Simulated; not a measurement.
# Atoms in ScAlN₂

ScAlN₂ (space group P3m1, No. 156); a = 3.290 Å and c = 31.329 Å. This is the relaxed structure, by PBEsol.

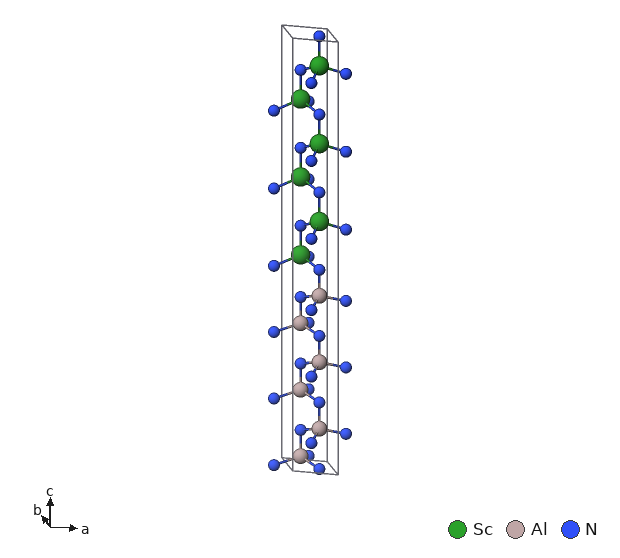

Thin lines mark the conventional cell. Atoms beyond the cell are drawn where they complete the neighbours of those inside.

**How many N atoms surround each Sc, and how are they arranged?** Four N, at the corners of a tetrahedron, 2.01–2.13 Å away.

**By how many N atoms is Al surrounded, and in which shape?** Four N, at the corners of a tetrahedron, 1.88–1.97 Å away.

This arrangement was built for the calculation; it isn't taken from a measured crystal.

Measured cost: 21 s on 8 threads of Arm Neoverse V2, shared host (cell relaxation, PBEsol, ScAlN2, 24 atoms, k-mesh 9×9×1, cutoff 420 eV).
